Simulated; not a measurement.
# Molecular dynamics, with input and output: SiH2ClF (part 1 of 3)

System: SiH2ClF.
Method: RKS PBE/def2-SVP.

It belongs to a series of runs on one base structure; here: dynamics from the highest image of the converged band. Figures and captions count atoms from 1; the log counts them from 0 in places.

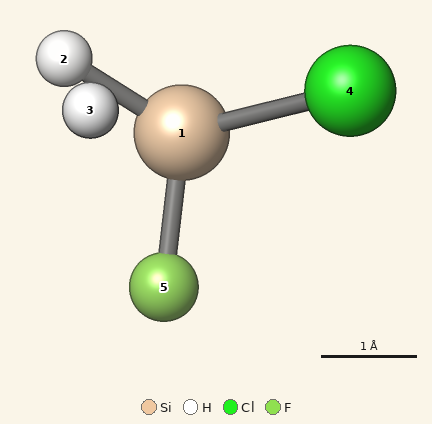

The starting structure (ball-and-stick view, seen at a tilt; atoms are numbered from 1 in the order of the input).

### Summary

| quantity | value |
| --- | --- |
| outcome | finished |
| mean temperature over the second half | 3951 K |
| trajectory | 200 steps, 100 fs |
| ensemble | nve |
| temperature in the input | 300.0 K |
| time step | 0.5 fs |
| potential energy (last step) | −23130.1667 eV |
| mean-field energy (last step) | −23130.1667 eV |
| largest force (length of the vector) (last step) | 1.839 eV/Å |
| hardware | 1 thread of Arm Neoverse V1, 24 GiB of memory available, shared host |
| wall time | 3.6 min |
| peak memory | 0.095 GiB |

### Remarks

So short a trajectory is not equilibrated.

### Input file
```yaml
crystal:
  periodic: [false, false, false]
  atoms:
    - { symbol: Si, position_ang: [-0.306568, -0.001609, 0.398576] }
    - { symbol: H, position_ang: [0.911721, -0.048276, 1.285065] }
    - { symbol: H, position_ang: [1.434866, 0.100217, 0.156673] }
    - { symbol: Cl, position_ang: [-0.661283, 1.712871, -0.71304] }
    - { symbol: F, position_ang: [-0.548735, -1.322502, -0.539774] }
basis:
  gaussian: { orbitals: def2-SVP }
hamiltonian:
  xc: pbe
md:
  timestep: 0.5
  n_steps: 200
  ensemble: nve
  temperature: 300.0
  initial_velocities: maxwell_boltzmann
  seed: 11565
```

Command:
```bash
dft run input.yaml --threads 1 --pin off --max-ram 2048MiB --backend cpu --events-out ev --progress --plain --runs-dir out
```

### What the program printed
```
Engine: dft, aarch64-unknown-linux-gnu
Functional definition: PBE
  parameter kappa = 0.804
  parameter beta = 0.06672455060314922
  exchange = pbe_x(kappa = kappa, mu = beta*pi^2/3)
  correlation = pbe_c(beta = beta)
655 factors; their error is unknown
mean field evaluation 1: about -23126.8662 eV, gradient 3.1e1 eV
mean field evaluation 2: about -23119.3260 eV, gradient 7.0e1 eV
mean field evaluation 4: about -23128.7701 eV, gradient 2.4e0 eV
mean field evaluation 8: about -23128.7923 eV, gradient 1.0e-1 eV
mean field evaluation 16: about -23128.7401 eV, gradient 4.4e-5 eV
mean field -23128.74013023 eV, -849.9655225629 hartree, gradient 4.4e-5 eV, S^2 0.000000; 0 other end points of the search recorded, 0 dependent functions left out
the calculation of the forces begins
reference -23128.74015662 eV, -849.9655235326 hartree; 21, 21 occupied and 39, 39 virtual orbitals, 655 factors
md step     0: t =     0.00 fs  T =   300.0 K  F+E_penalty+E_count = -23128.74013023 eV  E_kin = 0.116334 eV  conserved = -23128.62379623 eV  (25 SCF iters)
these checks for a lower state are left out or cut short: starts, cluster_reference, orbital_swaps, neighbouring_geometries, increment
655 factors; their error is unknown
mean field -23128.73929104 eV, -849.9654917231 hartree, gradient 1.4e-5 eV, S^2 0.000000; 0 other end points of the search recorded, 0 dependent functions left out
the calculation of the forces begins
reference -23128.73931743 eV, -849.9654926932 hartree; 21, 21 occupied and 39, 39 virtual orbitals, 655 factors
md step     1: t =     0.50 fs  T =   297.8 K  F+E_penalty+E_count = -23128.73929104 eV  E_kin = 0.115500 eV  conserved = -23128.62379129 eV  (30 SCF iters)
[... from here on the SCF iterations and repeated set-up lines of each step are left out, up to the last step ...]
md step     2: t =     1.00 fs  T =   291.3 K  F+E_penalty+E_count = -23128.73674566 eV  E_kin = 0.112965 eV  conserved = -23128.62378106 eV  (30 SCF iters)
md step     3: t =     1.50 fs  T =   280.8 K  F+E_penalty+E_count = -23128.73264867 eV  E_kin = 0.108882 eV  conserved = -23128.62376680 eV  (30 SCF iters)
md step     4: t =     2.00 fs  T =   266.8 K  F+E_penalty+E_count = -23128.72722180 eV  E_kin = 0.103472 eV  conserved = -23128.62374953 eV  (30 SCF iters)
md step     5: t =     2.50 fs  T =   250.1 K  F+E_penalty+E_count = -23128.72073343 eV  E_kin = 0.097003 eV  conserved = -23128.62373089 eV  (30 SCF iters)
md step     6: t =     3.00 fs  T =   231.5 K  F+E_penalty+E_count = -23128.71347516 eV  E_kin = 0.089763 eV  conserved = -23128.62371220 eV  (30 SCF iters)
md step     7: t =     3.50 fs  T =   211.6 K  F+E_penalty+E_count = -23128.70574131 eV  E_kin = 0.082047 eV  conserved = -23128.62369451 eV  (30 SCF iters)
md step     8: t =     4.00 fs  T =   191.2 K  F+E_penalty+E_count = -23128.69781235 eV  E_kin = 0.074134 eV  conserved = -23128.62367852 eV  (30 SCF iters)
md step     9: t =     4.50 fs  T =   170.9 K  F+E_penalty+E_count = -23128.68994363 eV  E_kin = 0.066279 eV  conserved = -23128.62366452 eV  (30 SCF iters)
md step    10: t =     5.00 fs  T =   151.4 K  F+E_penalty+E_count = -23128.68235982 eV  E_kin = 0.058707 eV  conserved = -23128.62365256 eV  (31 SCF iters)
md step    11: t =     5.50 fs  T =   133.1 K  F+E_penalty+E_count = -23128.67525374 eV  E_kin = 0.051611 eV  conserved = -23128.62364249 eV  (31 SCF iters)
md step    12: t =     6.00 fs  T =   116.4 K  F+E_penalty+E_count = -23128.66878824 eV  E_kin = 0.045154 eV  conserved = -23128.62363411 eV  (32 SCF iters)
md step    13: t =     6.50 fs  T =   101.8 K  F+E_penalty+E_count = -23128.66309918 eV  E_kin = 0.039472 eV  conserved = -23128.62362723 eV  (31 SCF iters)
md step    14: t =     7.00 fs  T =    89.4 K  F+E_penalty+E_count = -23128.65829780 eV  E_kin = 0.034676 eV  conserved = -23128.62362184 eV  (23 SCF iters)
md step    15: t =     7.50 fs  T =    79.6 K  F+E_penalty+E_count = -23128.65447197 eV  E_kin = 0.030853 eV  conserved = -23128.62361865 eV  (23 SCF iters)
md step    16: t =     8.00 fs  T =    72.4 K  F+E_penalty+E_count = -23128.65168214 eV  E_kin = 0.028066 eV  conserved = -23128.62361663 eV  (23 SCF iters)
md step    17: t =     8.50 fs  T =    67.9 K  F+E_penalty+E_count = -23128.64996175 eV  E_kin = 0.026345 eV  conserved = -23128.62361671 eV  (27 SCF iters)
md step    18: t =     9.00 fs  T =    66.3 K  F+E_penalty+E_count = -23128.64931019 eV  E_kin = 0.025691 eV  conserved = -23128.62361918 eV  (23 SCF iters)
md step    19: t =     9.50 fs  T =    67.2 K  F+E_penalty+E_count = -23128.64968937 eV  E_kin = 0.026065 eV  conserved = -23128.62362423 eV  (23 SCF iters)
md step    20: t =    10.00 fs  T =    70.6 K  F+E_penalty+E_count = -23128.65102108 eV  E_kin = 0.027389 eV  conserved = -23128.62363184 eV  (31 SCF iters)
md step    21: t =    10.50 fs  T =    76.2 K  F+E_penalty+E_count = -23128.65318740 eV  E_kin = 0.029546 eV  conserved = -23128.62364177 eV  (31 SCF iters)
md step    22: t =    11.00 fs  T =    83.5 K  F+E_penalty+E_count = -23128.65603488 eV  E_kin = 0.032381 eV  conserved = -23128.62365349 eV  (31 SCF iters)
md step    23: t =    11.50 fs  T =    92.1 K  F+E_penalty+E_count = -23128.65938334 eV  E_kin = 0.035717 eV  conserved = -23128.62366618 eV  (30 SCF iters)
md step    24: t =    12.00 fs  T =   101.5 K  F+E_penalty+E_count = -23128.66303898 eV  E_kin = 0.039360 eV  conserved = -23128.62367874 eV  (30 SCF iters)
md step    25: t =    12.50 fs  T =   111.2 K  F+E_penalty+E_count = -23128.66681155 eV  E_kin = 0.043122 eV  conserved = -23128.62368993 eV  (30 SCF iters)
md step    26: t =    13.00 fs  T =   120.8 K  F+E_penalty+E_count = -23128.67053398 eV  E_kin = 0.046836 eV  conserved = -23128.62369843 eV  (30 SCF iters)
md step    27: t =    13.50 fs  T =   129.9 K  F+E_penalty+E_count = -23128.67408275 eV  E_kin = 0.050380 eV  conserved = -23128.62370307 eV  (30 SCF iters)
md step    28: t =    14.00 fs  T =   138.5 K  F+E_penalty+E_count = -23128.67739658 eV  E_kin = 0.053693 eV  conserved = -23128.62370325 eV  (30 SCF iters)
md step    29: t =    14.50 fs  T =   146.5 K  F+E_penalty+E_count = -23128.68048902 eV  E_kin = 0.056791 eV  conserved = -23128.62369799 eV  (30 SCF iters)
md step    30: t =    15.00 fs  T =   154.1 K  F+E_penalty+E_count = -23128.68345664 eV  E_kin = 0.059769 eV  conserved = -23128.62368756 eV  (30 SCF iters)
md step    31: t =    15.50 fs  T =   162.0 K  F+E_penalty+E_count = -23128.68647513 eV  E_kin = 0.062803 eV  conserved = -23128.62367220 eV  (30 SCF iters)
md step    32: t =    16.00 fs  T =   170.5 K  F+E_penalty+E_count = -23128.68978979 eV  E_kin = 0.066135 eV  conserved = -23128.62365446 eV  (30 SCF iters)
md step    33: t =    16.50 fs  T =   180.7 K  F+E_penalty+E_count = -23128.69369150 eV  E_kin = 0.070056 eV  conserved = -23128.62363535 eV  (30 SCF iters)
md step    34: t =    17.00 fs  T =   193.1 K  F+E_penalty+E_count = -23128.69849416 eV  E_kin = 0.074878 eV  conserved = -23128.62361648 eV  (30 SCF iters)
md step    35: t =    17.50 fs  T =   208.6 K  F+E_penalty+E_count = -23128.70450927 eV  E_kin = 0.080910 eV  conserved = -23128.62359908 eV  (30 SCF iters)
md step    36: t =    18.00 fs  T =   228.1 K  F+E_penalty+E_count = -23128.71202823 eV  E_kin = 0.088444 eV  conserved = -23128.62358417 eV  (26 SCF iters)
md step    37: t =    18.50 fs  T =   252.1 K  F+E_penalty+E_count = -23128.72131395 eV  E_kin = 0.097744 eV  conserved = -23128.62356985 eV  (29 SCF iters)
md step    38: t =    19.00 fs  T =   281.2 K  F+E_penalty+E_count = -23128.73261556 eV  E_kin = 0.109061 eV  conserved = -23128.62355483 eV  (28 SCF iters)
md step    39: t =    19.50 fs  T =   316.3 K  F+E_penalty+E_count = -23128.74619582 eV  E_kin = 0.122660 eV  conserved = -23128.62353607 eV  (28 SCF iters)
md step    40: t =    20.00 fs  T =   358.1 K  F+E_penalty+E_count = -23128.76237939 eV  E_kin = 0.138870 eV  conserved = -23128.62350971 eV  (28 SCF iters)
md step    41: t =    20.50 fs  T =   407.8 K  F+E_penalty+E_count = -23128.78161300 eV  E_kin = 0.158142 eV  conserved = -23128.62347140 eV  (28 SCF iters)
md step    42: t =    21.00 fs  T =   467.1 K  F+E_penalty+E_count = -23128.80453114 eV  E_kin = 0.181113 eV  conserved = -23128.62341799 eV  (28 SCF iters)
md step    43: t =    21.50 fs  T =   538.1 K  F+E_penalty+E_count = -23128.83201230 eV  E_kin = 0.208664 eV  conserved = -23128.62334815 eV  (28 SCF iters)
md step    44: t =    22.00 fs  T =   623.9 K  F+E_penalty+E_count = -23128.86520918 eV  E_kin = 0.241946 eV  conserved = -23128.62326353 eV  (27 SCF iters)
md step    45: t =    22.50 fs  T =   728.1 K  F+E_penalty+E_count = -23128.90552695 eV  E_kin = 0.282354 eV  conserved = -23128.62317313 eV  (27 SCF iters)
md step    46: t =    23.00 fs  T =   854.6 K  F+E_penalty+E_count = -23128.95450125 eV  E_kin = 0.331404 eV  conserved = -23128.62309742 eV  (27 SCF iters)
md step    47: t =    23.50 fs  T =  1006.8 K  F+E_penalty+E_count = -23129.01350975 eV  E_kin = 0.390435 eV  conserved = -23128.62307475 eV  (27 SCF iters)
md step    48: t =    24.00 fs  T =  1186.4 K  F+E_penalty+E_count = -23129.08322902 eV  E_kin = 0.460063 eV  conserved = -23128.62316606 eV  (28 SCF iters)
md step    49: t =    24.50 fs  T =  1390.8 K  F+E_penalty+E_count = -23129.16278130 eV  E_kin = 0.539332 eV  conserved = -23128.62344899 eV  (27 SCF iters)
md step    50: t =    25.00 fs  T =  1611.0 K  F+E_penalty+E_count = -23129.24869294 eV  E_kin = 0.624714 eV  conserved = -23128.62397903 eV  (27 SCF iters)
md step    51: t =    25.50 fs  T =  1829.8 K  F+E_penalty+E_count = -23129.33425798 eV  E_kin = 0.709560 eV  conserved = -23128.62469804 eV  (27 SCF iters)
md step    52: t =    26.00 fs  T =  2025.2 K  F+E_penalty+E_count = -23129.41064172 eV  E_kin = 0.785331 eV  conserved = -23128.62531079 eV  (27 SCF iters)
md step    53: t =    26.50 fs  T =  2181.7 K  F+E_penalty+E_count = -23129.47133318 eV  E_kin = 0.846038 eV  conserved = -23128.62529561 eV  (26 SCF iters)
md step    54: t =    27.00 fs  T =  2307.9 K  F+E_penalty+E_count = -23129.51930935 eV  E_kin = 0.894967 eV  conserved = -23128.62434280 eV  (26 SCF iters)
md step    55: t =    27.50 fs  T =  2442.7 K  F+E_penalty+E_count = -23129.57031605 eV  E_kin = 0.947233 eV  conserved = -23128.62308282 eV  (25 SCF iters)
md step    56: t =    28.00 fs  T =  2630.5 K  F+E_penalty+E_count = -23129.64291044 eV  E_kin = 1.020036 eV  conserved = -23128.62287435 eV  (27 SCF iters)
md step    57: t =    28.50 fs  T =  2876.6 K  F+E_penalty+E_count = -23129.73963325 eV  E_kin = 1.115493 eV  conserved = -23128.62413981 eV  (27 SCF iters)
md step    58: t =    29.00 fs  T =  3135.3 K  F+E_penalty+E_count = -23129.84154179 eV  E_kin = 1.215820 eV  conserved = -23128.62572155 eV  (27 SCF iters)
md step    59: t =    29.50 fs  T =  3346.9 K  F+E_penalty+E_count = -23129.92429822 eV  E_kin = 1.297879 eV  conserved = -23128.62641945 eV  (27 SCF iters)
md step    60: t =    30.00 fs  T =  3480.6 K  F+E_penalty+E_count = -23129.97581272 eV  E_kin = 1.349725 eV  conserved = -23128.62608746 eV  (27 SCF iters)
md step    61: t =    30.50 fs  T =  3544.1 K  F+E_penalty+E_count = -23129.99957164 eV  E_kin = 1.374350 eV  conserved = -23128.62522176 eV  (27 SCF iters)
md step    62: t =    31.00 fs  T =  3568.1 K  F+E_penalty+E_count = -23130.00794475 eV  E_kin = 1.383638 eV  conserved = -23128.62430644 eV  (27 SCF iters)
md step    63: t =    31.50 fs  T =  3587.5 K  F+E_penalty+E_count = -23130.01475993 eV  E_kin = 1.391152 eV  conserved = -23128.62360744 eV  (27 SCF iters)
md step    64: t =    32.00 fs  T =  3629.8 K  F+E_penalty+E_count = -23130.03081147 eV  E_kin = 1.407574 eV  conserved = -23128.62323797 eV  (27 SCF iters)
md step    65: t =    32.50 fs  T =  3709.5 K  F+E_penalty+E_count = -23130.06174581 eV  E_kin = 1.438486 eV  conserved = -23128.62325997 eV  (27 SCF iters)
md step    66: t =    33.00 fs  T =  3824.9 K  F+E_penalty+E_count = -23130.10695261 eV  E_kin = 1.483228 eV  conserved = -23128.62372474 eV  (27 SCF iters)
md step    67: t =    33.50 fs  T =  3956.5 K  F+E_penalty+E_count = -23130.15889377 eV  E_kin = 1.534268 eV  conserved = -23128.62462593 eV  (28 SCF iters)
md step    68: t =    34.00 fs  T =  4069.0 K  F+E_penalty+E_count = -23130.20362403 eV  E_kin = 1.577872 eV  conserved = -23128.62575161 eV  (27 SCF iters)
md step    69: t =    34.50 fs  T =  4121.4 K  F+E_penalty+E_count = -23130.22469331 eV  E_kin = 1.598197 eV  conserved = -23128.62649601 eV  (27 SCF iters)
md step    70: t =    35.00 fs  T =  4092.0 K  F+E_penalty+E_count = -23130.21275204 eV  E_kin = 1.586783 eV  conserved = -23128.62596916 eV  (27 SCF iters)
md step    71: t =    35.50 fs  T =  4007.8 K  F+E_penalty+E_count = -23130.17807697 eV  E_kin = 1.554127 eV  conserved = -23128.62394961 eV  (27 SCF iters)
md step    72: t =    36.00 fs  T =  3944.6 K  F+E_penalty+E_count = -23130.15169085 eV  E_kin = 1.529635 eV  conserved = -23128.62205619 eV  (27 SCF iters)
md step    73: t =    36.50 fs  T =  3967.7 K  F+E_penalty+E_count = -23130.16102986 eV  E_kin = 1.538600 eV  conserved = -23128.62243035 eV  (27 SCF iters)
md step    74: t =    37.00 fs  T =  4064.2 K  F+E_penalty+E_count = -23130.20065000 eV  E_kin = 1.576029 eV  conserved = -23128.62462080 eV  (25 SCF iters)
md step    75: t =    37.50 fs  T =  4157.1 K  F+E_penalty+E_count = -23130.23833911 eV  E_kin = 1.612054 eV  conserved = -23128.62628548 eV  (27 SCF iters)
md step    76: t =    38.00 fs  T =  4181.3 K  F+E_penalty+E_count = -23130.24777282 eV  E_kin = 1.621442 eV  conserved = -23128.62633128 eV  (27 SCF iters)
md step    77: t =    38.50 fs  T =  4127.9 K  F+E_penalty+E_count = -23130.22601564 eV  E_kin = 1.600711 eV  conserved = -23128.62530492 eV  (27 SCF iters)
md step    78: t =    39.00 fs  T =  4031.2 K  F+E_penalty+E_count = -23130.18729653 eV  E_kin = 1.563222 eV  conserved = -23128.62407482 eV  (27 SCF iters)
md step    79: t =    39.50 fs  T =  3937.9 K  F+E_penalty+E_count = -23130.15020580 eV  E_kin = 1.527054 eV  conserved = -23128.62315191 eV  (27 SCF iters)
md step    80: t =    40.00 fs  T =  3885.0 K  F+E_penalty+E_count = -23130.12924546 eV  E_kin = 1.506526 eV  conserved = -23128.62271983 eV  (27 SCF iters)
md step    81: t =    40.50 fs  T =  3890.1 K  F+E_penalty+E_count = -23130.13132885 eV  E_kin = 1.508506 eV  conserved = -23128.62282280 eV  (27 SCF iters)
md step    82: t =    41.00 fs  T =  3948.9 K  F+E_penalty+E_count = -23130.15477582 eV  E_kin = 1.531312 eV  conserved = -23128.62346411 eV  (27 SCF iters)
md step    83: t =    41.50 fs  T =  4035.3 K  F+E_penalty+E_count = -23130.18936303 eV  E_kin = 1.564791 eV  conserved = -23128.62457168 eV  (27 SCF iters)
md step    84: t =    42.00 fs  T =  4105.7 K  F+E_penalty+E_count = -23130.21795889 eV  E_kin = 1.592126 eV  conserved = -23128.62583305 eV  (27 SCF iters)
md step    85: t =    42.50 fs  T =  4114.7 K  F+E_penalty+E_count = -23130.22209962 eV  E_kin = 1.595590 eV  conserved = -23128.62650953 eV  (27 SCF iters)
md step    86: t =    43.00 fs  T =  4043.3 K  F+E_penalty+E_count = -23130.19358706 eV  E_kin = 1.567919 eV  conserved = -23128.62566843 eV  (27 SCF iters)
md step    87: t =    43.50 fs  T =  3929.9 K  F+E_penalty+E_count = -23130.14731341 eV  E_kin = 1.523938 eV  conserved = -23128.62337553 eV  (27 SCF iters)
md step    88: t =    44.00 fs  T =  3858.5 K  F+E_penalty+E_count = -23130.11796378 eV  E_kin = 1.496258 eV  conserved = -23128.62170621 eV  (28 SCF iters)
md step    89: t =    44.50 fs  T =  3886.2 K  F+E_penalty+E_count = -23130.12961874 eV  E_kin = 1.506982 eV  conserved = -23128.62263630 eV  (28 SCF iters)
md step    90: t =    45.00 fs  T =  3981.4 K  F+E_penalty+E_count = -23130.16893862 eV  E_kin = 1.543907 eV  conserved = -23128.62503135 eV  (27 SCF iters)
md step    91: t =    45.50 fs  T =  4059.0 K  F+E_penalty+E_count = -23130.20043225 eV  E_kin = 1.573994 eV  conserved = -23128.62643828 eV  (28 SCF iters)
md step    92: t =    46.00 fs  T =  4061.6 K  F+E_penalty+E_count = -23130.20116873 eV  E_kin = 1.575011 eV  conserved = -23128.62615820 eV  (28 SCF iters)
md step    93: t =    46.50 fs  T =  3992.3 K  F+E_penalty+E_count = -23130.17310497 eV  E_kin = 1.548129 eV  conserved = -23128.62497558 eV  (26 SCF iters)
md step    94: t =    47.00 fs  T =  3892.3 K  F+E_penalty+E_count = -23130.13311309 eV  E_kin = 1.509360 eV  conserved = -23128.62375348 eV  (28 SCF iters)
md step    95: t =    47.50 fs  T =  3808.8 K  F+E_penalty+E_count = -23130.09989191 eV  E_kin = 1.476962 eV  conserved = -23128.62292976 eV  (28 SCF iters)
md step    96: t =    48.00 fs  T =  3775.0 K  F+E_penalty+E_count = -23130.08649325 eV  E_kin = 1.463856 eV  conserved = -23128.62263733 eV  (28 SCF iters)
md step    97: t =    48.50 fs  T =  3803.0 K  F+E_penalty+E_count = -23130.09762609 eV  E_kin = 1.474729 eV  conserved = -23128.62289696 eV  (28 SCF iters)
md step    98: t =    49.00 fs  T =  3882.1 K  F+E_penalty+E_count = -23130.12909707 eV  E_kin = 1.505404 eV  conserved = -23128.62369319 eV  (27 SCF iters)
md step    99: t =    49.50 fs  T =  3980.0 K  F+E_penalty+E_count = -23130.16827036 eV  E_kin = 1.543366 eV  conserved = -23128.62490405 eV  (27 SCF iters)
md step   100: t =    50.00 fs  T =  4049.9 K  F+E_penalty+E_count = -23130.19657996 eV  E_kin = 1.570470 eV  conserved = -23128.62610965 eV  (27 SCF iters)
md step   101: t =    50.50 fs  T =  4049.4 K  F+E_penalty+E_count = -23130.19672121 eV  E_kin = 1.570258 eV  conserved = -23128.62646340 eV  (28 SCF iters)
md step   102: t =    51.00 fs  T =  3972.4 K  F+E_penalty+E_count = -23130.16556647 eV  E_kin = 1.540420 eV  conserved = -23128.62514665 eV  (27 SCF iters)
md step   103: t =    51.50 fs  T =  3873.4 K  F+E_penalty+E_count = -23130.12475947 eV  E_kin = 1.502012 eV  conserved = -23128.62274721 eV  (26 SCF iters)
md step   104: t =    52.00 fs  T =  3837.9 K  F+E_penalty+E_count = -23130.10992793 eV  E_kin = 1.488244 eV  conserved = -23128.62168412 eV  (28 SCF iters)
```
